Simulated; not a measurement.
## Pt4Se8Cl: single-point calculation

The run: single-point calculation of Pt4Se8Cl (slab, 13 atoms in the cell). Method and program: DFT, PBE, dispersion d3bj, plane waves, PAW, PAW set soft_1.

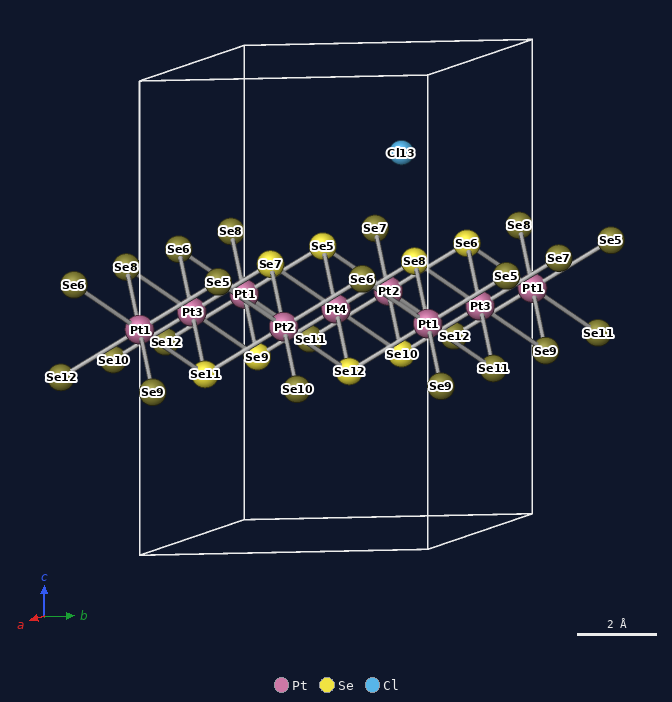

Fig. 1: The structure (ball-and-stick view of the cell of the calculation, with the vacuum cut short, seen slightly off an axis; neighbours outside the cell are drawn fainter; atoms are numbered from 1 in the order of the input). An atom can appear more than once, as a periodic image.

The input:
```yaml
crystal:
  lattice:
    - [7.4125745544, 0.0, 0.0]
    - [-3.7062872772, 6.4194778716, 0.0]
    - [0.0, 0.0, 19.7499255616]
  atoms:
    - { symbol: Pt, position: [0.0, 0.0, 0.2696193849] }
    - { symbol: Pt, position: [0.0, 0.5, 0.2696193849] }
    - { symbol: Pt, position: [0.5, 0.0, 0.2696193849] }
    - { symbol: Pt, position: [0.5, 0.5, 0.2696193849] }
    - { symbol: Se, position: [0.1666666667, 0.3333333333, 0.3367063608] }
    - { symbol: Se, position: [0.1666666667, 0.8333333333, 0.3367063608] }
    - { symbol: Se, position: [0.6666666667, 0.3333333333, 0.3367063608] }
    - { symbol: Se, position: [0.6666666667, 0.8333333333, 0.3367063608] }
    - { symbol: Se, position: [0.3333333333, 0.1666666667, 0.2025324089] }
    - { symbol: Se, position: [0.3333333333, 0.6666666667, 0.2025324089] }
    - { symbol: Se, position: [0.8333333333, 0.1666666667, 0.2025324089] }
    - { symbol: Se, position: [0.8333333333, 0.6666666667, 0.2025324089] }
    - { symbol: Cl, position: [0.3333333333, 0.6666666667, 0.4632891164], spin: 1.0 }
basis:
  ecutwfc: 420
kpoints:
  mp_grid: { grid: [6, 6, 1] }
hamiltonian:
  xc: pbe
  pseudopotentials: { kind: paw, paw: { folder: soft_1 } }
  dispersion: d3bj
scf:
  max_iter: 80
output:
  forces: true
  eigenvalues: true
magnetization:
  spin_polarized: true
efield:
  axis: 3
  dipole_correction: true
  ramp_width: 0.04
```

Machine: 4 threads of Intel Xeon @ 2.90GHz (Ice Lake), 32 GiB of memory available, shared host.

Launched with:
```bash
dft run input.yaml --threads 4 --pin off --max-ram 12288MiB --backend cpu --events-out ev --progress --plain --runs-dir out
```

Log:
```
Error: YAML parse error: `scf.occupations.method` is required: fixed only where the cell keeps a band gap throughout the run, explicit beside scf.occupations.values (under evaluate: without them), else a smearing such as fermi_dirac (scf.occupations.width is optional; its entry in the input reference gives the default)
```

What the run reported:

```tsv
quantity	value
outcome	refused by the program
```

Diagnosis:

The input was spoiled on purpose: no occupation method (`scf.occupations`). The program refused the input: “YAML parse error: `scf.occupations.method` is required: fixed only where the cell keeps a band gap throughout the run, explicit beside scf.occupations.values (under evaluate: without them), else a smearing such as fermi_dirac (scf.occupations.width is optional; its entry in the input reference gives the default)”

The run behind this (13 atoms in its input) lasted 0.03 s of wall time on 4 threads of Intel Xeon Platinum 8375C (Ice Lake). The machine was shared with other jobs. The program was a development build.
